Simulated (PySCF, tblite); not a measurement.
# C₆H₇O₂S−: tautomers

Wanted: tautomers for C₆H₇O₂S− (`O=C([O-])[C@H]1CCC(=S)C1`).

Programs: tblite 0.8.0 and PySCF 2.14.0, with routines of our own; each step states its level. All values are computed. Atoms count from 0.

## 1. The system as given

16 atoms, charge -1, multiplicity 1; geometry from: start built from the parent or by distance geometry.

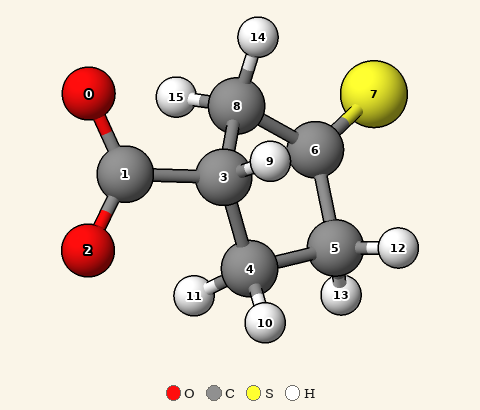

The starting geometry (oxygen red, carbon grey, sulfur yellow, hydrogen white).

## 2. Geometry optimisation with GFN2-xTB

What the job is given:

```
{"job": {"kind": "relax", "xc": "GFN2-xTB", "basis": "xTB"}, "charge": -1, "multiplicity": 1}
O      2.694000     0.524700     1.246400
C      2.193500     0.107800     0.140800
O      2.793900    -0.548400    -0.758000
C      0.726600     0.442400    -0.098300
C      0.012700    -0.513200    -1.041900
C     -1.478600    -0.282000    -0.808700
C     -1.467800     0.055200     0.655300
S     -2.849000     0.113700     1.591600
C     -0.085700     0.326400     1.206900
H      0.669800     1.451400    -0.461400
H      0.274500    -0.306200    -2.102000
H      0.266400    -1.562700    -0.847800
H     -1.847900     0.583500    -1.349700
H     -2.057400    -1.167300    -1.042700
H     -0.077700     1.286000     1.775300
H      0.217400    -0.493400     1.871400
```

The run is started by

```
$ OMP_NUM_THREADS=1 python redox_run.py task.json out
```

The driver reads the jobs from task.json and runs them one after another.

Output:

```text
step      E/eV     max force
  0    -762.56188    3.231
  1    -762.79531    1.088
  2    -762.82667    0.507
  3    -762.84907    0.648
  4    -762.86118    0.332
  5    -762.87001    0.245
  6    -762.87545    0.177
  7    -762.87870    0.119
  8    -762.88195    0.136
  9    -762.88368    0.098
 10    -762.88461    0.060
 11    -762.88511    0.047
 12    -762.88555    0.063
 13    -762.88591    0.056
 14    -762.88619    0.044
 15    -762.88643    0.045
 16    -762.88673    0.044
 17    -762.88710    0.062
 18    -762.88751    0.061
 19    -762.88793    0.059
 20    -762.88837    0.060
 21    -762.88893    0.065
 22    -762.88964    0.073
 23    -762.89051    0.073
 24    -762.89153    0.107
 25    -762.89271    0.117
 26    -762.89399    0.094
 27    -762.89521    0.097
 28    -762.89626    0.095
 29    -762.89735    0.099
 30    -762.89892    0.125
 31    -762.90156    0.185
 32    -762.90089    0.643
 33    -762.90752    0.332
 34    -762.91083    0.175
 35    -762.91417    0.589
 36    -762.91724    0.307
 37    -762.91987    0.174
 38    -762.91984    1.106
 39    -762.92765    0.227
 40    -762.93024    0.192
 41    -762.92826    0.825
 42    -762.93423    0.149
 43    -762.93579    0.159
 44    -762.93842    0.570
 45    -762.94138    0.216
 46    -762.94313    0.190
 47    -762.94730    0.396
 48    -762.94986    0.253
 49    -762.95338    0.342
 50    -762.95698    0.153
 51    -762.95925    0.380
 52    -762.96378    0.237
 53    -762.96906    0.225
 54    -762.97388    0.248
 55    -762.97786    0.162
 56    -762.98044    0.298
 57    -762.98346    0.235
 58    -762.98567    0.331
 59    -762.98806    0.223
 60    -762.99219    0.247
 61    -762.99406    0.198
 62    -762.99750    0.331
 63    -763.00130    0.269
 64    -763.00437    0.207
 65    -763.00790    0.138
 66    -763.01042    0.128
 67    -763.01364    0.153
 68    -763.01562    0.144
 69    -763.01616    0.276
 70    -763.01829    0.098
 71    -763.01931    0.096
 72    -763.02093    0.090
 73    -763.02170    0.068
 74    -763.02236    0.055
 75    -763.02277    0.069
 76    -763.02310    0.078
 77    -763.02348    0.091
 78    -763.02393    0.095
 79    -763.02446    0.096
 80    -763.02499    0.076
 81    -763.02542    0.054
 82    -763.02570    0.041
 83    -763.02591    0.040
 84    -763.02613    0.046
 85    -763.02640    0.048
 86    -763.02666    0.060
 87    -763.02687    0.066
 88    -763.02703    0.059
 89    -763.02720    0.049
 90    -763.02738    0.035
 91    -763.02752    0.027
 92    -763.02762    0.027
 93    -763.02773    0.031
 94    -763.02787    0.033
 95    -763.02805    0.035
 96    -763.02823    0.038
 97    -763.02839    0.036
 98    -763.02854    0.033
 99    -763.02870    0.036
100    -763.02890    0.040
101    -763.02914    0.055
102    -763.02938    0.059
103    -763.02955    0.031
104    -763.02966    0.024
105    -763.02976    0.026
106    -763.02986    0.030
107    -763.02996    0.023
108    -763.03002    0.021
109    -763.03006    0.016
110    -763.03010    0.021
111    -763.03015    0.019
112    -763.03017    0.008
```

Relaxation path: (not every step is listed)

| step | energy from step 0 (eV) | largest force (eV/Å) |
| --- | --- | --- |
| 0 | 0.0000 | 3.2309 |
| 1 | -0.2334 | 1.0882 |
| 2 | -0.2648 | 0.5066 |
| 3 | -0.2872 | 0.6478 |
| 4 | -0.2993 | 0.3324 |
| 5 | -0.3081 | 0.2446 |
| 6 | -0.3136 | 0.1769 |
| 7 | -0.3168 | 0.1190 |
| 8 | -0.3201 | 0.1355 |
| 17 | -0.3252 | 0.0620 |
| 26 | -0.3321 | 0.0939 |
| 35 | -0.3523 | 0.5895 |
| 44 | -0.3765 | 0.5697 |
| 53 | -0.4072 | 0.2245 |
| 62 | -0.4356 | 0.3306 |
| 71 | -0.4574 | 0.0963 |
| 80 | -0.4631 | 0.0756 |
| 89 | -0.4653 | 0.0494 |
| 98 | -0.4667 | 0.0331 |
| 107 | -0.4681 | 0.0233 |
| 108 | -0.4681 | 0.0214 |
| 109 | -0.4682 | 0.0164 |
| 110 | -0.4682 | 0.0214 |
| 111 | -0.4683 | 0.0191 |
| 112 | -0.4683 | 0.0082 |

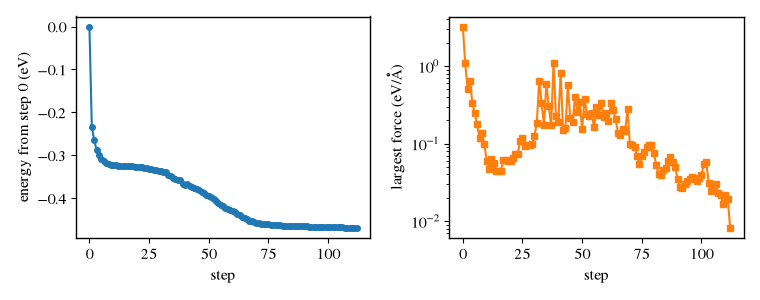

Energy and largest force along the relaxation.

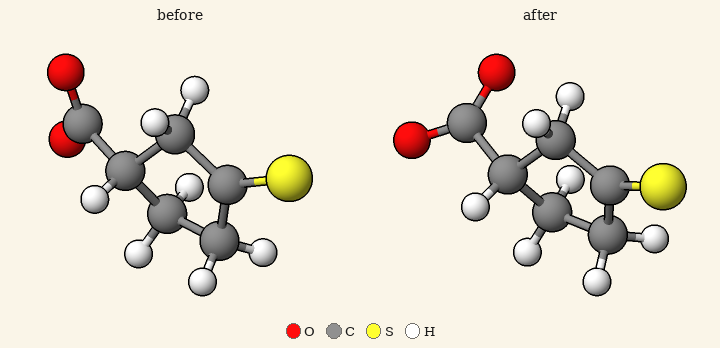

Before and after, at one scale.

Close pairs (by a distance rule), those that changed most:

| bond | before (Å) | after (Å) | change (Å) |
| --- | --- | --- | --- |
| C1–C3 | 1.523 | 1.597 | +0.073 |
| O0–C1 | 1.283 | 1.238 | -0.045 |
| C6–C8 | 1.513 | 1.471 | -0.042 |
| C6–S7 | 1.670 | 1.635 | -0.035 |
| C1–O2 | 1.264 | 1.230 | -0.034 |
| C8–H14 | 1.115 | 1.091 | -0.025 |
| C4–H10 | 1.111 | 1.090 | -0.022 |
| C3–H9 | 1.074 | 1.094 | +0.020 |

The end geometry stands in the next job.

## 3. Infrared spectrum with GFN2-xTB

What the job is given:

```
{"job": {"kind": "ir", "xc": "GFN2-xTB", "basis": "xTB"}, "charge": -1, "multiplicity": 1}
O      2.329963    -0.735744     1.070024
C      2.213762     0.078532     0.144902
O      3.060198     0.584815    -0.590824
C      0.704887     0.507685    -0.151660
C      0.027203    -0.555401    -1.020315
C     -1.463031    -0.408299    -0.700152
C     -1.489786     0.159999     0.685716
S     -2.867678     0.469186     1.509304
C     -0.120795     0.462413     1.131058
H      0.677861     1.488632    -0.635062
H      0.248557    -0.431351    -2.079889
H      0.380049    -1.541017    -0.706565
H     -1.931075     0.310214    -1.380887
H     -2.038762    -1.335996    -0.764878
H     -0.058970     1.347109     1.765655
H      0.312417    -0.382886     1.700750
```

Output:

```text
mode    cm-1     km/mol
  1      42.2      7.15
  2      76.8      3.13
  3     127.8      5.45
  4     159.1     17.49
  5     265.0     27.38
  6     315.7     18.93
  7     360.9      3.81
  8     409.7      1.43
  9     491.1     14.17
 10     574.3      4.07
 11     680.2     52.30
 12     722.1     43.67
 13     754.6     20.64
 14     825.6    215.80
 15     861.4      5.99
 16     900.5      4.76
 17     949.3     32.38
 18     960.5     17.46
 19    1018.9      0.58
 20    1075.0     25.96
 21    1102.3      1.68
 22    1124.3     25.67
 23    1154.0     52.24
 24    1190.8      8.88
 25    1194.2     25.84
 26    1215.9     39.81
 27    1244.2      0.73
 28    1271.6    154.27
 29    1293.9    191.85
 30    1311.3     37.44
 31    1327.2    223.92
 32    1425.7     16.65
 33    1452.1      3.15
 34    1492.7      0.50
 35    1787.4    626.18
 36    2773.9     95.41
 37    2922.0     17.94
 38    2939.2     59.81
 39    2951.3     52.69
 40    2969.0     52.00
 41    2988.3     39.67
 42    3000.4     58.06
ZPE 309.250  H(298)-E 334.167  G(298)-E 220.243 kJ/mol  S 382.10 J/(mol K)
```

Hardware: 1 thread of Intel Xeon at 2.50GHz, shared host.

The strongest bands and the atoms that carry them (share of the mass-weighted mode):

| cm⁻¹ | km/mol | atoms |
| --- | --- | --- |
| 826 | 215.8 | C3 28 %, C1 22 %, C8 12 % |
| 1272 | 154.3 | H10 19 %, H9 19 %, C4 10 % |
| 1294 | 191.8 | H9 35 %, H11 20 %, C3 10 % |
| 1327 | 223.9 | C6 20 %, H11 10 % |
| 1787 | 626.2 | C1 70 %, O2 17 %, O0 12 % |
| 2774 | 95.4 | H15 93 % |
| 2939 | 59.8 | H9 90 % |
| 3000 | 58.1 | H10 89 % |

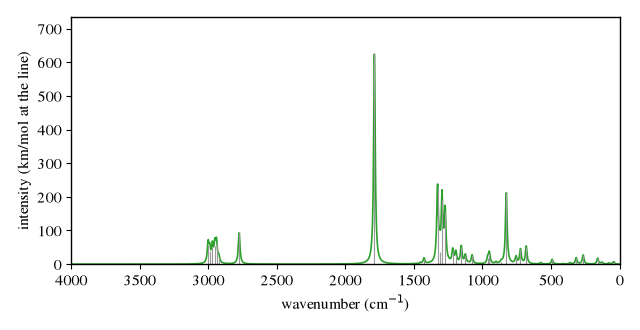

The infrared spectrum from these modes, unscaled. Lines are broadened to a width of 14 cm⁻¹ (Lorentzian).

## 4. Relaxing the molecule at PBE0-D3(BJ)/ma-def2-SVP

Settings changed since step 3:

```diff
@@ -1,2 +1,2 @@
-{"job": {"kind": "ir", "xc": "GFN2-xTB", "basis": "xTB"}, "charge": -1, "multiplicity": 1}
+{"job": {"xc": "PBE0", "basis": "ma-def2-SVP", "d3": "d3bj", "grid": 1, "kind": "geom"}, "charge": -1, "multiplicity": 1}
 O      2.329963    -0.735744     1.070024
```

Output:

```text
step   0  E = -780.61638731  max force = 0.023348
step   1  E = -780.61888335  max force = 0.008527
step   2  E = -780.61907363  max force = 0.001326
step   3  E = -780.61909967  max force = 0.000286
step   4  E = -780.61912736  max force = 0.000545
step   5  E = -780.61914030  max force = 0.001328
step   6  E = -780.61915963  max force = 0.000667
step   7  E = -780.61918294  max force = 0.000589
step   8  E = -780.61919019  max force = 0.000905
step   9  E = -780.61920993  max force = 0.000609
step  10  E = -780.61923100  max force = 0.000131
step  11  E = -780.61923641  max force = 0.000231
optimisation converged
```

Wall time 9.9 min (1 thread of Intel Xeon at 2.50GHz, shared host); peak memory 0.85 GiB.

Relaxation path:

```csv
step,energy from step 0 (eV),largest force component (eV/Å)
0,0.0000,1.2006
1,-0.0679,0.4385
2,-0.0731,0.0682
3,-0.0738,0.0147
4,-0.0746,0.0280
5,-0.0749,0.0683
6,-0.0754,0.0343
7,-0.0761,0.0303
8,-0.0763,0.0465
9,-0.0768,0.0313
10,-0.0774,0.0067
11,-0.0775,0.0119
```

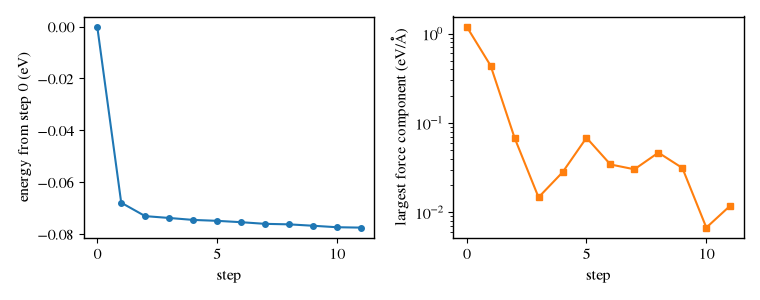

Energy and largest force along the relaxation.

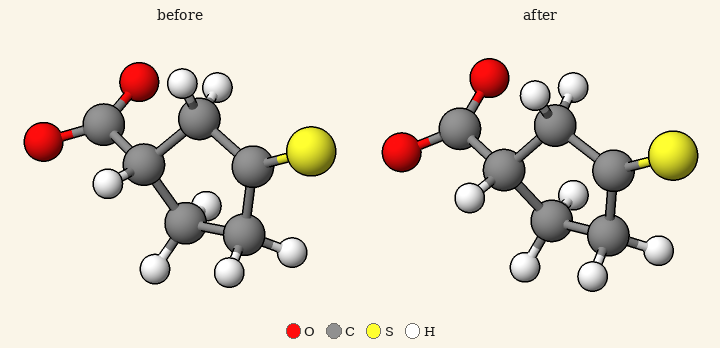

Before and after, at one scale.

Close pairs (by a distance rule), those that changed most:

```
  bond  before (Å)  after (Å)  change (Å)
 C1–C3       1.597      1.560      -0.037
 C6–C8       1.471      1.487      +0.016
 C1–O2       1.230      1.245      +0.015
 O0–C1       1.238      1.251      +0.013
C5–H12       1.095      1.106      +0.011
C4–H11       1.093      1.103      +0.011
 C5–C6       1.498      1.508      +0.010
C4–H10       1.090      1.100      +0.010
```

The final coordinates are the input of the step that follows.

| at the end point | value |
| --- | --- |
| point group (found at 0.08 Å tolerance) | C1 |
| rotational constants (GHz, main isotopes) | 3.606, 0.720, 0.654 |

## 5. Single point (C₆H₇O₂S−): PBE0-D3(BJ)/ma-def2-SVP

Geometry: PBE0-D3(BJ)/ma-def2-SVP.

What the job is given:

```
{"job": {"kind": "sp", "xc": "PBE0", "basis": "ma-def2-SVP", "d3": "d3bj", "grid": 2}, "charge": -1, "multiplicity": 1}
O      2.421332    -0.447323     1.149717
C      2.215158     0.207619     0.103869
O      3.027395     0.628137    -0.740943
C      0.711757     0.483703    -0.206187
C      0.057125    -0.714009    -0.908322
C     -1.438516    -0.531110    -0.649479
C     -1.523209     0.196423     0.669253
S     -2.910719     0.476606     1.497056
C     -0.148279     0.616608     1.047556
H      0.634236     1.379189    -0.846659
H      0.315071    -0.775428    -1.975724
H      0.416662    -1.637342    -0.422778
H     -1.884696     0.141674    -1.405640
H     -2.053170    -1.445307    -0.650343
H     -0.117634     1.581018     1.574468
H      0.278044    -0.136857     1.750659
```

Output:

```text
coarse grid: 14656 points
cycle   1  E = -780.2822444400  dE =  1.325e+00  |g| = 1.040e+00  |ddm| = 6.777e+00
cycle   2  E = -778.1183377732  dE =  2.164e+00  |g| = 2.700e+00  |ddm| = 3.716e+01
cycle   3  E = -780.4131910066  dE = -2.295e+00  |g| = 5.702e-01  |ddm| = 3.660e+01
cycle   4  E = -780.5062857797  dE = -9.309e-02  |g| = 1.841e-01  |ddm| = 2.608e+00
cycle   5  E = -780.5093158396  dE = -3.030e-03  |g| = 1.698e-01  |ddm| = 1.096e+00
cycle   6  E = -780.5162443162  dE = -6.928e-03  |g| = 2.358e-02  |ddm| = 3.672e-01
cycle   7  E = -780.5163227818  dE = -7.847e-05  |g| = 1.652e-02  |ddm| = 1.615e-01
cycle   8  E = -780.5163785149  dE = -5.573e-05  |g| = 5.356e-03  |ddm| = 4.472e-02
cycle   9  E = -780.5163855546  dE = -7.040e-06  |g| = 1.278e-03  |ddm| = 1.293e-02
final grid: 139016 points
cycle  10  E = -780.6191085348  dE = -1.607e-05  |g| = 1.407e-02  |ddm| = 2.064e-01
cycle  11  E = -780.6189789444  dE =  1.296e-04  |g| = 2.689e-02  |ddm| = 8.970e-02
cycle  12  E = -780.6191534440  dE = -1.745e-04  |g| = 2.155e-03  |ddm| = 6.660e-02
cycle  13  E = -780.6191546380  dE = -1.194e-06  |g| = 4.081e-04  |ddm| = 5.481e-03
cycle  14  E = -780.6191546674  dE = -2.936e-08  |g| = 1.561e-04  |ddm| = 1.268e-03
cycle  15  E = -780.6191546730  dE = -5.585e-09  |g| = 4.550e-05  |ddm| = 4.518e-04
converged SCF energy = -780.6191546730
```

It took 40 s on 1 thread of Intel Xeon at 2.50GHz, shared host; peak memory 0.69 GiB.

## 6. Single point (C6H7O2S−): PBE0-D3(BJ)/ma-def2-SVP in dimethylsulfoxide

Geometry: PBE0-D3(BJ)/ma-def2-SVP.

Settings changed since step 5:

```diff
@@ -1,2 +1,2 @@
-{"job": {"kind": "sp", "xc": "PBE0", "basis": "ma-def2-SVP", "d3": "d3bj", "grid": 2}, "charge": -1, "multiplicity": 1}
+{"job": {"kind": "sp", "xc": "PBE0", "basis": "ma-def2-SVP", "d3": "d3bj", "grid": 2, "solvent": "dimethylsulfoxide"}, "charge": -1, "multiplicity": 1}
 O      2.421332    -0.447323     1.149717
```

Output:

```text
final grid: 139016 points
cycle   1  E = -780.7140250289  dE = -4.384e-03  |g| = 5.506e-02  |ddm| = 2.053e+00
cycle   2  E = -780.7132624066  dE =  7.626e-04  |g| = 8.534e-02  |ddm| = 2.601e-01
cycle   3  E = -780.7147650687  dE = -1.503e-03  |g| = 8.234e-03  |ddm| = 1.510e-01
cycle   4  E = -780.7147807751  dE = -1.571e-05  |g| = 3.611e-03  |ddm| = 2.783e-02
cycle   5  E = -780.7147842058  dE = -3.431e-06  |g| = 1.431e-03  |ddm| = 1.167e-02
cycle   6  E = -780.7147846980  dE = -4.923e-07  |g| = 4.877e-04  |ddm| = 4.129e-03
cycle   7  E = -780.7147847565  dE = -5.849e-08  |g| = 7.082e-05  |ddm| = 1.309e-03
cycle   8  E = -780.7147847579  dE = -1.358e-09  |g| = 1.951e-05  |ddm| = 2.319e-04
converged SCF energy = -780.7147847579
```

It took 43 s on 1 thread of Intel Xeon at 2.50GHz, shared host; peak memory 0.8 GiB.

## 7. Single point (C6H7O2S−): PBE0-D3(BJ)/ma-def2-SVP in diethylether

Geometry: PBE0-D3(BJ)/ma-def2-SVP.

Settings changed since step 6:

```diff
@@ -1,2 +1,2 @@
-{"job": {"kind": "sp", "xc": "PBE0", "basis": "ma-def2-SVP", "d3": "d3bj", "grid": 2, "solvent": "dimethylsulfoxide"}, "charge": -1, "multiplicity": 1}
+{"job": {"kind": "sp", "xc": "PBE0", "basis": "ma-def2-SVP", "d3": "d3bj", "grid": 2, "solvent": "diethylether"}, "charge": -1, "multiplicity": 1}
 O      2.421332    -0.447323     1.149717
```

Output:

```text
final grid: 139016 points
cycle   1  E = -780.6909567648  dE = -2.246e-03  |g| = 4.240e-02  |ddm| = 1.631e+00
cycle   2  E = -780.6904823896  dE =  4.744e-04  |g| = 6.612e-02  |ddm| = 2.186e-01
cycle   3  E = -780.6913801555  dE = -8.978e-04  |g| = 7.010e-03  |ddm| = 1.356e-01
cycle   4  E = -780.6913917686  dE = -1.161e-05  |g| = 2.658e-03  |ddm| = 2.219e-02
cycle   5  E = -780.6913935547  dE = -1.786e-06  |g| = 1.039e-03  |ddm| = 7.589e-03
cycle   6  E = -780.6913938112  dE = -2.564e-07  |g| = 3.237e-04  |ddm| = 2.818e-03
cycle   7  E = -780.6913938374  dE = -2.621e-08  |g| = 6.978e-05  |ddm| = 1.107e-03
cycle   8  E = -780.6913938385  dE = -1.143e-09  |g| = 2.863e-05  |ddm| = 1.988e-04
converged SCF energy = -780.6913938385
```

Wall time 42 s (1 thread of Intel Xeon at 2.50GHz, shared host); peak memory 0.81 GiB.

## 8. Geometry optimisation with GFN2-xTB

This step treats C₆H₇O₂S−, `O=C([O-])[C@H]1C=C(S)CC1`.

What the job is given:

```
{"job": {"kind": "relax", "xc": "GFN2-xTB", "basis": "xTB"}, "charge": -1, "multiplicity": 1}
O     -2.159300     2.149200    -0.423200
C     -1.886800     1.057900     0.099900
O     -2.293000     0.538300     1.200600
C     -0.857400     0.219200    -0.686200
C      0.512100     0.819100    -0.543100
C      1.326300     0.075200     0.180900
S      2.962400     0.475900     0.552300
C      0.665400    -1.141400     0.706900
C     -0.589700    -1.230000    -0.175000
H     -1.185300     0.170900    -1.708500
H      0.734000     1.775100    -1.012400
H      2.960800     1.715700     0.083500
H      1.249100    -2.051800     0.601200
H      0.399400    -1.033900     1.750300
H     -1.449600    -1.649900     0.365100
H     -0.403600    -1.871700    -1.015100
```

Output:

```text
step      E/eV     max force
  0    -762.33242    2.888
  1    -762.50166    2.292
  2    -762.54373    1.161
  3    -762.56125    0.257
  4    -762.57087    0.244
  5    -762.57856    0.296
  6    -762.58287    0.167
  7    -762.58613    0.164
  8    -762.58911    0.159
  9    -762.59148    0.139
 10    -762.59317    0.097
 11    -762.59457    0.099
 12    -762.59605    0.114
 13    -762.59762    0.101
 14    -762.59910    0.108
 15    -762.60044    0.102
 16    -762.60169    0.088
 17    -762.60283    0.086
 18    -762.60375    0.069
 19    -762.60436    0.062
 20    -762.60476    0.049
 21    -762.60507    0.043
 22    -762.60536    0.049
 23    -762.60562    0.050
 24    -762.60584    0.037
 25    -762.60600    0.032
 26    -762.60612    0.026
 27    -762.60623    0.029
 28    -762.60638    0.035
 29    -762.60659    0.044
 30    -762.60687    0.047
 31    -762.60721    0.044
 32    -762.60759    0.055
 33    -762.60799    0.061
 34    -762.60842    0.056
 35    -762.60883    0.057
 36    -762.60925    0.064
 37    -762.60977    0.064
 38    -762.61047    0.078
 39    -762.61130    0.077
 40    -762.61199    0.056
 41    -762.61248    0.051
 42    -762.61295    0.054
 43    -762.61346    0.059
 44    -762.61400    0.059
 45    -762.61446    0.049
 46    -762.61476    0.059
 47    -762.61504    0.044
 48    -762.61532    0.044
 49    -762.61579    0.048
 50    -762.61599    0.034
 51    -762.61615    0.028
 52    -762.61627    0.028
 53    -762.61647    0.045
 54    -762.61673    0.056
 55    -762.61698    0.041
 56    -762.61714    0.028
 57    -762.61725    0.024
 58    -762.61737    0.031
 59    -762.61751    0.032
 60    -762.61763    0.035
 61    -762.61772    0.027
 62    -762.61780    0.023
 63    -762.61786    0.023
 64    -762.61791    0.017
 65    -762.61796    0.017
 66    -762.61801    0.018
 67    -762.61806    0.019
 68    -762.61810    0.015
 69    -762.61814    0.013
 70    -762.61816    0.011
 71    -762.61818    0.010
 72    -762.61819    0.006
```

Relaxation path: (not every step is listed)

```csv
step,energy from step 0 (eV),largest force (eV/Å)
0,0.0000,2.8884
1,-0.1692,2.2917
2,-0.2113,1.1606
3,-0.2288,0.2569
4,-0.2385,0.2437
5,-0.2461,0.2961
6,-0.2505,0.1665
7,-0.2537,0.1639
8,-0.2567,0.1590
13,-0.2652,0.1006
18,-0.2713,0.0692
23,-0.2732,0.0502
28,-0.2740,0.0347
33,-0.2756,0.0606
38,-0.2781,0.0783
43,-0.2810,0.0590
48,-0.2829,0.0438
53,-0.2841,0.0451
58,-0.2850,0.0313
63,-0.2854,0.0226
67,-0.2856,0.0193
68,-0.2857,0.0150
69,-0.2857,0.0134
70,-0.2857,0.0114
71,-0.2858,0.0102
72,-0.2858,0.0065
```

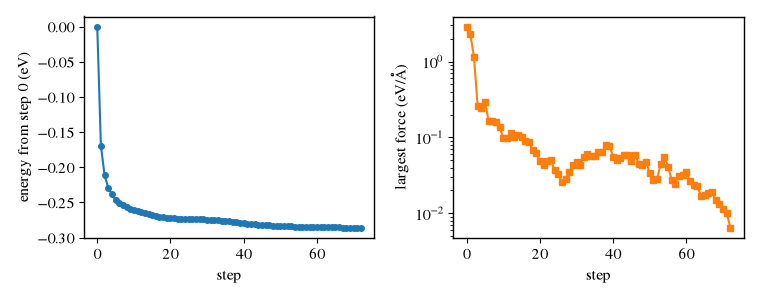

Energy and force, step by step.

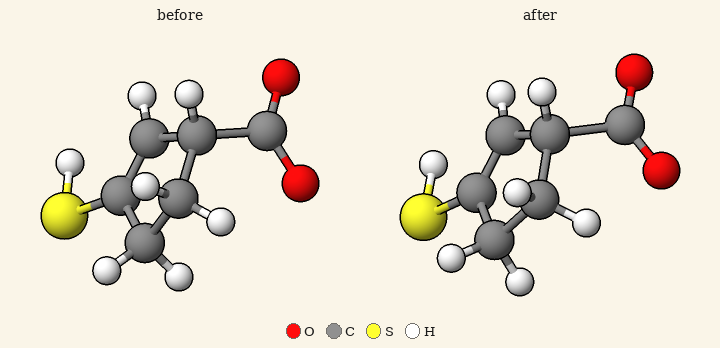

Before and after, at one scale.

Distances of close pairs at the start and the end, largest changes first:

```csv
bond,before (Å),after (Å),change (Å)
C1–C3,1.543,1.644,+0.101
C1–O2,1.283,1.228,-0.056
C5–S6,1.725,1.777,+0.052
C3–C4,1.502,1.472,-0.030
C3–C8,1.560,1.536,-0.024
C8–H15,1.073,1.093,+0.019
C3–H9,1.075,1.094,+0.019
C5–C7,1.481,1.499,+0.017
```

The end geometry stands in the next job.

(Part 1 of 4 ends here.)
